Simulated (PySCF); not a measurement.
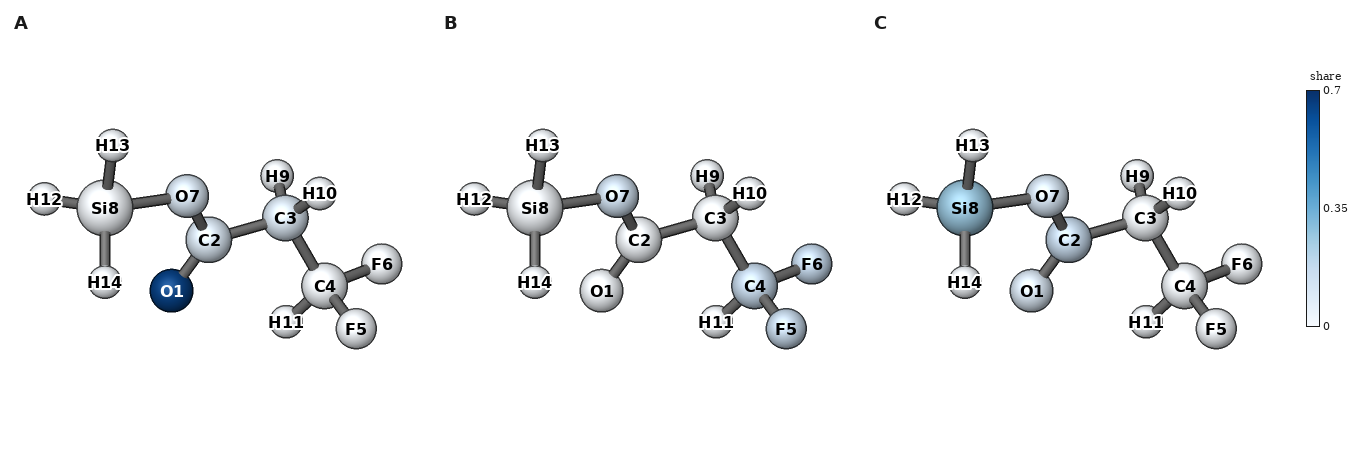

Each panel colours the atoms by their Löwdin share in one orbital (up to four of the largest shares; other atoms are shown as zero). Computed geometry: GFN2-xTB optimisation. No frequency run is at hand to confirm it as a minimum. Computed with CAM-B3LYP/def2-SVPD (PySCF 2.14.0).

### The panels show the HOMO−2, HOMO, LUMO, in some order. Which is which?

A: HOMO, −10.23 eV; O1 0.66, O7 0.09, C2 0.09, C3 0.09
B: HOMO−2, −11.39 eV; F6 0.17, C4 0.16, F5 0.15, O7 0.13
C: LUMO, 0.59 eV; Si8 0.27, C2 0.16, O7 0.11, O1 0.09

The geometry is semi-empirical. Around Si such bond lengths and angles can be off by a tenth of an ångström or more and by several degrees, and values that hang on the shape move with them.

Time and hardware: the TDDFT CAM-B3LYP/def2-SVPD run behind this (14 atoms in its input) needed 62 s (wall time) on one thread of Intel Xeon Platinum 8259CL, with a peak memory of 1 GiB. The host was shared with other jobs.
